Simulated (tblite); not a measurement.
**Geometry relaxation of CH10FNOSi3 (part 1 of 2)**

CH10FNOSi3, computed with GFN2-xTB geometry optimisation, gas phase (tblite 0.8.0).

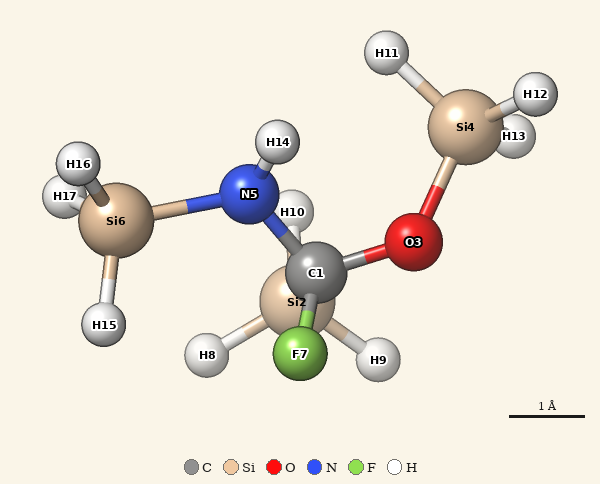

Fig. 1: The structure as given in the input (ball-and-stick view, seen at a tilt; atoms are numbered from 1 in the order of the input).

The input
```
{"job": {"kind": "relax", "xc": "GFN2-xTB", "basis": "xTB"}, "charge": 0, "multiplicity": 1}
C     -0.284131     0.425976    -0.030343
Si    -1.471385    -0.974711    -0.036196
O     -0.155112     0.881740     1.259857
Si     0.697647     0.095763     2.571599
N      0.989221    -0.015776    -0.519081
Si     1.208974    -0.363946    -2.293402
F     -0.750564     1.393328    -0.786035
H     -1.876609    -1.269836    -1.362351
H     -2.608533    -0.647685     0.739621
H     -0.865062    -2.137896     0.512877
H      1.700236    -0.804094     2.022231
H      1.349808     1.055655     3.376843
H     -0.207490    -0.660544     3.362557
H      1.807800     0.355682    -0.045429
H      0.239465     0.369125    -3.028045
H      2.511621     0.020415    -2.684956
H      1.012894    -1.740260    -2.543406
```

The first line tells a small driver script what to run in tblite; the rest is the geometry in Å.

Launch command:
```bash
OMP_NUM_THREADS=1 python <driver script> task.json out
```

Output
```
step      E/eV     max force
  0    -658.82795    3.100
  1    -659.35362    1.118
  2    -659.47676    0.682
  3    -659.52742    0.669
  4    -659.59797    0.554
  5    -659.62271    0.429
  6    -659.64571    0.311
  7    -659.66448    0.417
  8    -659.68348    0.505
  9    -659.69836    0.326
 10    -659.70693    0.215
 11    -659.71217    0.204
 12    -659.71736    0.232
 13    -659.72292    0.202
 14    -659.72863    0.216
 15    -659.73399    0.176
 16    -659.73862    0.228
 17    -659.74257    0.222
 18    -659.74613    0.133
 19    -659.74932    0.140
 20    -659.75273    0.158
 21    -659.75643    0.207
 22    -659.75974    0.160
 23    -659.76249    0.117
 24    -659.76489    0.150
 25    -659.76717    0.161
 26    -659.76950    0.146
 27    -659.77157    0.120
 28    -659.77330    0.117
 29    -659.77503    0.136
 30    -659.77674    0.157
 31    -659.77812    0.109
 32    -659.77908    0.070
 33    -659.77978    0.058
 34    -659.78047    0.074
 35    -659.78123    0.074
 36    -659.78193    0.062
 37    -659.78259    0.069
 38    -659.78334    0.095
 39    -659.78420    0.098
 40    -659.78514    0.070
 41    -659.78627    0.082
 42    -659.78772    0.105
 43    -659.78956    0.149
 44    -659.79148    0.134
 45    -659.79299    0.100
 46    -659.79399    0.080
 47    -659.79475    0.064
 48    -659.79559    0.079
 49    -659.79663    0.101
 50    -659.79777    0.115
 51    -659.79878    0.098
 52    -659.79956    0.081
 53    -659.80014    0.069
 54    -659.80059    0.052
 55    -659.80098    0.059
 56    -659.80134    0.055
 57    -659.80179    0.068
 58    -659.80242    0.063
 59    -659.80328    0.074
 60    -659.80423    0.068
 61    -659.80503    0.063
 62    -659.80572    0.071
 63    -659.80657    0.065
 64    -659.80772    0.098
 65    -659.80898    0.094
 66    -659.81000    0.071
 67    -659.81064    0.046
 68    -659.81101    0.045
 69    -659.81134    0.043
 70    -659.81171    0.037
 71    -659.81222    0.048
 72    -659.81283    0.067
 73    -659.81347    0.059
 74    -659.81384    0.042
 75    -659.81402    0.027
 76    -659.81418    0.033
 77    -659.81441    0.047
 78    -659.81469    0.042
 79    -659.81494    0.037
 80    -659.81513    0.037
 81    -659.81531    0.035
 82    -659.81551    0.035
 83    -659.81572    0.035
 84    -659.81592    0.029
 85    -659.81614    0.036
 86    -659.81642    0.040
 87    -659.81679    0.059
 88    -659.81721    0.054
 89    -659.81756    0.055
 90    -659.81777    0.036
 91    -659.81796    0.041
 92    -659.81817    0.056
 93    -659.81844    0.051
 94    -659.81867    0.033
 95    -659.81887    0.035
 96    -659.81907    0.050
 97    -659.81934    0.069
 98    -659.81968    0.070
 99    -659.82001    0.054
100    -659.82027    0.036
101    -659.82050    0.043
102    -659.82078    0.066
103    -659.82116    0.069
104    -659.82164    0.061
105    -659.82211    0.046
106    -659.82243    0.042
107    -659.82278    0.039
108    -659.82311    0.034
109    -659.82337    0.039
110    -659.82354    0.037
111    -659.82369    0.026
112    -659.82382    0.021
113    -659.82389    0.020
114    -659.82398    0.023
115    -659.82405    0.023
116    -659.82414    0.022
117    -659.82423    0.020
118    -659.82434    0.027
119    -659.82446    0.034
120    -659.82461    0.031
121    -659.82478    0.032
122    -659.82498    0.037
123    -659.82525    0.039
124    -659.82564    0.049
125    -659.82621    0.070
126    -659.82633    0.110
127    -659.82711    0.077
128    -659.82776    0.052
129    -659.82818    0.037
130    -659.82856    0.050
131    -659.82896    0.054
132    -659.82930    0.054
133    -659.82957    0.055
134    -659.82986    0.039
135    -659.83011    0.027
136    -659.83035    0.030
137    -659.83047    0.030
138    -659.83054    0.028
139    -659.83062    0.022
140    -659.83072    0.026
141    -659.83084    0.036
142    -659.83097    0.033
143    -659.83107    0.029
144    -659.83115    0.022
145    -659.83122    0.019
146    -659.83131    0.026
147    -659.83142    0.029
148    -659.83156    0.039
149    -659.83174    0.036
150    -659.83192    0.036
151    -659.83208    0.035
152    -659.83217    0.039
153    -659.83236    0.055
154    -659.83258    0.036
155    -659.83296    0.023
156    -659.83332    0.033
157    -659.83371    0.063
158    -659.83423    0.063
159    -659.83491    0.095
160    -659.83554    0.071
161    -659.83601    0.071
162    -659.83639    0.047
163    -659.83672    0.034
164    -659.83755    0.036
165    -659.83813    0.054
166    -659.83905    0.056
167    -659.83981    0.058
168    -659.84057    0.068
169    -659.84011    0.151
170    -659.84163    0.104
171    -659.84222    0.062
172    -659.84411    0.126
173    -659.84500    0.091
174    -659.84645    0.104
175    -659.84794    0.110
176    -659.84910    0.100
177    -659.85057    0.117
178    -659.85249    0.098
179    -659.85336    0.094
180    -659.85446    0.102
181    -659.85566    0.133
182    -659.85696    0.108
183    -659.85769    0.089
184    -659.85872    0.071
185    -659.85979    0.069
186    -659.86059    0.063
187    -659.86037    0.114
188    -659.86158    0.044
189    -659.86191    0.042
190    -659.86252    0.036
191    -659.86291    0.048
192    -659.86350    0.061
193    -659.86418    0.062
194    -659.86482    0.052
195    -659.86536    0.050
196    -659.86600    0.057
197    -659.86686    0.081
198    -659.86787    0.079
199    -659.86877    0.082
200    -659.86947    0.078
201    -659.86947    0.078
202    -659.88031    0.052
203    -659.88639    0.139
204    -659.89084    0.145
205    -659.89024    0.195
206    -659.89542    0.168
207    -659.89311    0.277
208    -659.89842    0.172
209    -659.89185    0.401
210    -659.90080    0.098
211    -659.90125    0.164
212    -659.90273    0.154
213    -659.90254    0.177
214    -659.90478    0.075
215    -659.90335    0.209
216    -659.90587    0.056
217    -659.90341    0.243
218    -659.90616    0.078
219    -659.90308    0.205
220    -659.90730    0.029
221    -659.90763    0.040
222    -659.90823    0.060
223    -659.90872    0.043
224    -659.90887    0.053
225    -659.90920    0.058
226    -659.90928    0.034
227    -659.90941    0.044
228    -659.90955    0.029
229    -659.90969    0.026
230    -659.90980    0.035
231    -659.90994    0.033
232    -659.91000    0.026
233    -659.90996    0.036
234    -659.91010    0.025
235    -659.91012    0.018
236    -659.91016    0.011
237    -659.91018    0.010
238    -659.91021    0.012
239    -659.91023    0.008
```

Trajectory as extended XYZ (Å, eV, eV/Å), 25 frames, from step=0 to step=239
```
17
Properties=species:S:1:pos:R:3:forces:R:3 step=0 energy=-658.82795
C    -0.2841    0.4260   -0.0303    2.4150  -1.3990   1.3490
Si   -1.4714   -0.9747   -0.0362   -1.0160  -1.3700  -0.1760
O    -0.1551    0.8817    1.2599    1.2000  -0.3150   2.3430
Si    0.6976    0.0958    2.5716   -0.8540   0.5560  -2.5060
N     0.9892   -0.0158   -0.5191    0.7540  -0.6930  -2.0610
Si    1.2090   -0.3639   -2.2934   -0.5040   0.8170   2.3950
F    -0.7506    1.3933   -0.7860   -0.8700   2.4520  -1.1620
H    -1.8766   -1.2698   -1.3624   -0.2490  -0.1000  -1.0140
H    -2.6085   -0.6477    0.7396   -0.8530   0.4040   0.6170
H    -0.8651   -2.1379    0.5129    0.5320  -0.6710   0.4220
H     1.7002   -0.8041    2.0222    0.1000  -0.1230  -0.1110
H     1.3498    1.0557    3.3768    0.3150   1.0010   0.3280
H    -0.2075   -0.6605    3.3626   -0.7730  -0.4270   0.3420
H     1.8078    0.3557   -0.0454   -0.4470   0.2290  -0.1570
H     0.2395    0.3691   -3.0280   -0.6170   0.5220  -0.4900
H     2.5116    0.0204   -2.6850    1.0490   0.3330  -0.1140
H     1.0129   -1.7403   -2.5434   -0.1800  -1.2160  -0.0040
17
Properties=species:S:1:pos:R:3:forces:R:3 step=10 energy=-659.70693
C    -0.2008    0.3364    0.0217   -0.0060   0.0160   0.0580
Si   -1.5348   -1.0518   -0.0471    0.0540   0.0550   0.0030
O     0.0100    0.8032    1.2928   -0.0470   0.0300   0.0290
Si    0.7183    0.0764    2.5510    0.0470  -0.0600   0.0550
N     1.0140   -0.0457   -0.5870    0.0010   0.0340   0.1130
Si    1.1906   -0.3414   -2.2833   -0.0400  -0.0120   0.0090
F    -0.7333    1.4682   -0.6402   -0.0800   0.0730  -0.1670
H    -1.9012   -1.2648   -1.4381   -0.0250   0.0060  -0.0900
H    -2.6604   -0.6132    0.7645   -0.0800   0.0540   0.0380
H    -0.8548   -2.1974    0.5409    0.0000  -0.1610   0.0400
H     1.7224   -0.8429    2.0186    0.1040  -0.0920   0.1640
H     1.2966    1.1953    3.2876   -0.0600  -0.0300  -0.0510
H    -0.3031   -0.6588    3.3023    0.0420  -0.0080   0.0100
H     1.7791    0.4404   -0.1434    0.0910   0.1420  -0.0830
H     0.2099    0.4123   -3.0559    0.0010   0.0270  -0.0950
H     2.5586    0.0470   -2.6105    0.0430   0.0070  -0.0080
H     0.9877   -1.7800   -2.4575   -0.0460  -0.0810  -0.0250
17
Properties=species:S:1:pos:R:3:forces:R:3 step=20 energy=-659.75273
C    -0.1798    0.3182    0.0297   -0.0810   0.1190  -0.0640
Si   -1.5287   -1.0560   -0.0461    0.0000  -0.0210  -0.0200
O     0.0348    0.7781    1.2970    0.0310  -0.0440   0.0860
Si    0.7371    0.0471    2.5567    0.0390  -0.0350   0.1450
N     1.0373   -0.0021   -0.5941    0.0590  -0.0710   0.0190
Si    1.1723   -0.3512   -2.2834    0.0560  -0.0260  -0.0860
F    -0.7497    1.4512   -0.6301   -0.0970  -0.0210  -0.0150
H    -1.8999   -1.2397   -1.4438   -0.0010   0.0080  -0.0410
H    -2.6598   -0.5853    0.7498    0.0330   0.0240   0.0030
H    -0.9167   -2.2533    0.5300   -0.0080  -0.0060  -0.0020
H     1.7897   -0.8983    2.1693   -0.0260   0.0700  -0.0280
H     1.2510    1.2160    3.2516    0.0230   0.0110   0.0750
H    -0.2890   -0.6860    3.3008   -0.0110  -0.0250   0.0120
H     1.7712    0.5972   -0.2386   -0.0130   0.0680   0.0120
H     0.2448    0.4092   -3.1134   -0.0540   0.0250  -0.0590
H     2.5478    0.0258   -2.5858    0.0960  -0.0410  -0.0580
H     0.9362   -1.7878   -2.4332   -0.0460  -0.0370   0.0220
17
Properties=species:S:1:pos:R:3:forces:R:3 step=30 energy=-659.77674
C    -0.1626    0.2964    0.0372   -0.0430   0.1280  -0.0800
Si   -1.5171   -1.0675   -0.0698   -0.0190  -0.0440   0.0180
O     0.0632    0.7274    1.3155    0.0250  -0.0010   0.0100
Si    0.7430    0.0361    2.6119    0.0070  -0.0140  -0.0230
N     1.0487    0.0642   -0.6330    0.0670  -0.0340   0.0240
Si    1.1830   -0.3575   -2.3080   -0.0130  -0.0260  -0.0010
F    -0.8118    1.4237   -0.5788   -0.0100  -0.0050   0.0610
H    -1.8936   -1.2101   -1.4745    0.0240   0.0040   0.0410
H    -2.6205   -0.5430    0.7343    0.0160  -0.0220  -0.0220
H    -0.9670   -2.2951    0.5096    0.0060   0.0270  -0.0390
H     1.8352   -0.8708    2.2495   -0.0050   0.0210  -0.0270
H     1.2225    1.2163    3.3195   -0.0420  -0.0200   0.0170
H    -0.2834   -0.7254    3.3303    0.0160   0.0070   0.0010
H     1.7337    0.7453   -0.3293    0.0160   0.0260   0.0350
H     0.2828    0.3920   -3.1819   -0.0120   0.0440  -0.0520
H     2.5802   -0.0664   -2.6283   -0.0250  -0.0320   0.0190
H     0.8625   -1.7828   -2.3879   -0.0080  -0.0570   0.0190
17
Properties=species:S:1:pos:R:3:forces:R:3 step=40 energy=-659.78514
C    -0.1598    0.3185    0.0401   -0.0470   0.0330  -0.0300
Si   -1.4997   -1.0627   -0.0725   -0.0280  -0.0200  -0.0080
O     0.0800    0.7306    1.3237   -0.0060   0.0180  -0.0310
Si    0.7480    0.0261    2.6185   -0.0190   0.0230  -0.0470
N     1.0442    0.1034   -0.6496    0.0110  -0.0380   0.0570
Si    1.1635   -0.3756   -2.3109    0.0140   0.0260   0.0600
F    -0.8262    1.4489   -0.5470   -0.0010  -0.0170   0.0430
H    -1.8753   -1.2016   -1.4770    0.0090   0.0170   0.0110
H    -2.6120   -0.5519    0.7266    0.0170  -0.0260   0.0040
H    -0.9473   -2.3028    0.4771    0.0200   0.0550  -0.0090
H     1.8560   -0.8486    2.2317    0.0090   0.0000   0.0120
H     1.1716    1.2035    3.3619    0.0160   0.0070   0.0100
H    -0.2705   -0.7487    3.3312   -0.0010  -0.0510  -0.0230
H     1.7253    0.7897   -0.3475    0.0210   0.0000  -0.0490
H     0.3110    0.3940   -3.2192   -0.0230  -0.0240  -0.0100
H     2.5694   -0.1402   -2.6247    0.0480  -0.0130   0.0030
H     0.8206   -1.7996   -2.3463   -0.0400   0.0090   0.0070
17
Properties=species:S:1:pos:R:3:forces:R:3 step=50 energy=-659.79777
C    -0.1694    0.3698    0.0481   -0.0300  -0.0210  -0.0270
Si   -1.4789   -1.0404   -0.0808    0.0040  -0.0040  -0.0020
O     0.0739    0.7717    1.3373    0.0550  -0.0640  -0.0760
Si    0.7453    0.0193    2.6039   -0.0140   0.0090  -0.0180
N     1.0315    0.1469   -0.6515   -0.0270   0.0450   0.0470
Si    1.1482   -0.4095   -2.2896   -0.0200   0.0310   0.1090
F    -0.8347    1.5028   -0.5184    0.0120  -0.0100  -0.0290
H    -1.8516   -1.1581   -1.4880   -0.0330   0.0240   0.0280
H    -2.6071   -0.6116    0.7423    0.0220   0.0020   0.0060
H    -0.8497   -2.2588    0.4290   -0.0080   0.0030   0.0040
H     1.8931   -0.7965    2.2063    0.0320   0.0190  -0.0170
H     1.1026    1.1751    3.4120    0.0060   0.0020   0.0100
H    -0.2384   -0.8532    3.2516   -0.0240  -0.0140  -0.0210
H     1.7123    0.8511   -0.3908   -0.0100  -0.0080  -0.0100
H     0.3479    0.3530   -3.2525    0.0130   0.0010   0.0010
H     2.5742   -0.2741   -2.5774    0.0000  -0.0100  -0.0010
H     0.6999   -1.8045   -2.2653    0.0220  -0.0050  -0.0030
17
Properties=species:S:1:pos:R:3:forces:R:3 step=60 energy=-659.80423
C    -0.1758    0.3916    0.0445   -0.0010  -0.0650   0.0210
Si   -1.4712   -1.0311   -0.0842   -0.0060   0.0270   0.0180
O     0.0777    0.7893    1.3337   -0.0150  -0.0400  -0.0370
Si    0.7479    0.0052    2.5824   -0.0200   0.0240  -0.0050
N     1.0283    0.1795   -0.6507   -0.0340   0.0480   0.0180
Si    1.1481   -0.4298   -2.2649    0.0010   0.0090   0.0370
F    -0.8492    1.5165   -0.5195    0.0090   0.0200  -0.0120
H    -1.9001   -1.1060   -1.4788    0.0040  -0.0010   0.0380
H    -2.5782   -0.6335    0.7800   -0.0090   0.0120   0.0330
H    -0.8116   -2.2447    0.3968   -0.0190  -0.0170  -0.0310
H     1.9499   -0.7320    2.1856   -0.0220  -0.0040  -0.0130
H     1.0470    1.1392    3.4426   -0.0120   0.0140   0.0170
H    -0.2286   -0.9246    3.1634    0.0410  -0.0050  -0.0300
H     1.6865    0.9109   -0.4094    0.0380  -0.0170  -0.0250
H     0.3910    0.3295   -3.2627   -0.0060   0.0100  -0.0210
H     2.5787   -0.3694   -2.5394    0.0600   0.0250  -0.0040
H     0.6585   -1.8075   -2.2029   -0.0080  -0.0400  -0.0040
17
Properties=species:S:1:pos:R:3:forces:R:3 step=70 energy=-659.81171
C    -0.1813    0.4036    0.0369   -0.0190  -0.0050   0.0250
Si   -1.4859   -1.0138   -0.0628    0.0020   0.0010  -0.0110
O     0.0626    0.8096    1.3253    0.0090  -0.0010   0.0100
Si    0.7507    0.0081    2.5526   -0.0040  -0.0180  -0.0060
N     1.0268    0.1994   -0.6507   -0.0270  -0.0100   0.0160
Si    1.1707   -0.4525   -2.2439   -0.0100   0.0030  -0.0060
F    -0.8597    1.5225   -0.5356    0.0100   0.0100  -0.0120
H    -1.9817   -1.0583   -1.4347   -0.0030   0.0230  -0.0040
H    -2.5434   -0.6326    0.8717    0.0260  -0.0020  -0.0020
H    -0.8217   -2.2560    0.3307   -0.0090   0.0020   0.0090
H     1.9862   -0.6630    2.1418    0.0060   0.0250  -0.0010
H     0.9715    1.1130    3.4722   -0.0130   0.0040  -0.0080
H    -0.1838   -1.0059    3.0532    0.0110  -0.0090   0.0230
H     1.6783    0.9416   -0.4263    0.0100  -0.0010   0.0160
H     0.4443    0.3037   -3.2671   -0.0040  -0.0130  -0.0340
H     2.6085   -0.4166   -2.4945    0.0260   0.0190   0.0050
H     0.6566   -1.8197   -2.1524   -0.0120  -0.0280  -0.0200
17
Properties=species:S:1:pos:R:3:forces:R:3 step=80 energy=-659.81513
C    -0.1888    0.4047    0.0352   -0.0040   0.0060   0.0020
Si   -1.4992   -1.0069   -0.0609    0.0070   0.0230   0.0010
O     0.0504    0.8080    1.3250   -0.0020  -0.0130   0.0090
Si    0.7530    0.0065    2.5436    0.0050  -0.0100   0.0070
N     1.0197    0.1948   -0.6496   -0.0090  -0.0150  -0.0010
Si    1.1783   -0.4627   -2.2398    0.0020  -0.0080  -0.0080
F    -0.8546    1.5294   -0.5393   -0.0190  -0.0020  -0.0120
H    -2.0232   -1.0085   -1.4240   -0.0010  -0.0040   0.0240
H    -2.5161   -0.6293    0.9197   -0.0010  -0.0170  -0.0310
H    -0.8392   -2.2616    0.3045   -0.0170   0.0270  -0.0200
H     2.0140   -0.6071    2.1228    0.0140   0.0110   0.0140
H     0.9190    1.1063    3.4795    0.0030   0.0090   0.0070
H    -0.1417   -1.0497    3.0318    0.0140   0.0010  -0.0030
H     1.6746    0.9328   -0.4199    0.0020  -0.0070   0.0020
H     0.4701    0.2701   -3.2948    0.0020   0.0040   0.0150
H     2.6220   -0.4132   -2.4616    0.0000  -0.0040  -0.0060
H     0.6605   -1.8307   -2.1558    0.0050  -0.0020   0.0000
17
Properties=species:S:1:pos:R:3:forces:R:3 step=90 energy=-659.81777
C    -0.1995    0.4100    0.0359   -0.0060   0.0050  -0.0070
Si   -1.5237   -0.9865   -0.0697    0.0030  -0.0090  -0.0020
O     0.0430    0.7987    1.3296   -0.0040  -0.0050   0.0040
Si    0.7743    0.0100    2.5401    0.0070   0.0090  -0.0060
N     1.0046    0.1958   -0.6535    0.0150  -0.0320   0.0070
Si    1.1830   -0.4858   -2.2303    0.0050  -0.0070  -0.0190
F    -0.8610    1.5426   -0.5308    0.0110   0.0110   0.0140
H    -2.0822   -0.9444   -1.4172    0.0070  -0.0040  -0.0060
H    -2.5242   -0.6464    0.9404    0.0110   0.0010  -0.0160
H    -0.8549   -2.2503    0.2374   -0.0190  -0.0090   0.0000
H     2.0851   -0.5097    2.1435   -0.0040   0.0160  -0.0070
H     0.8457    1.0961    3.5024    0.0100   0.0230   0.0180
H    -0.0544   -1.1126    2.9918   -0.0030  -0.0140  -0.0140
H     1.6697    0.9247   -0.4258   -0.0120   0.0190   0.0260
H     0.5056    0.2415   -3.3089   -0.0100   0.0040   0.0150
H     2.6314   -0.4513   -2.4269   -0.0030  -0.0040  -0.0050
H     0.6562   -1.8495   -2.1416   -0.0090  -0.0020   0.0000
```

Timing: the GFN2-xTB geometry optimisation behind this (17 atoms in its input) needed 10 s on one thread of Arm Neoverse N1. The host was shared with other jobs.
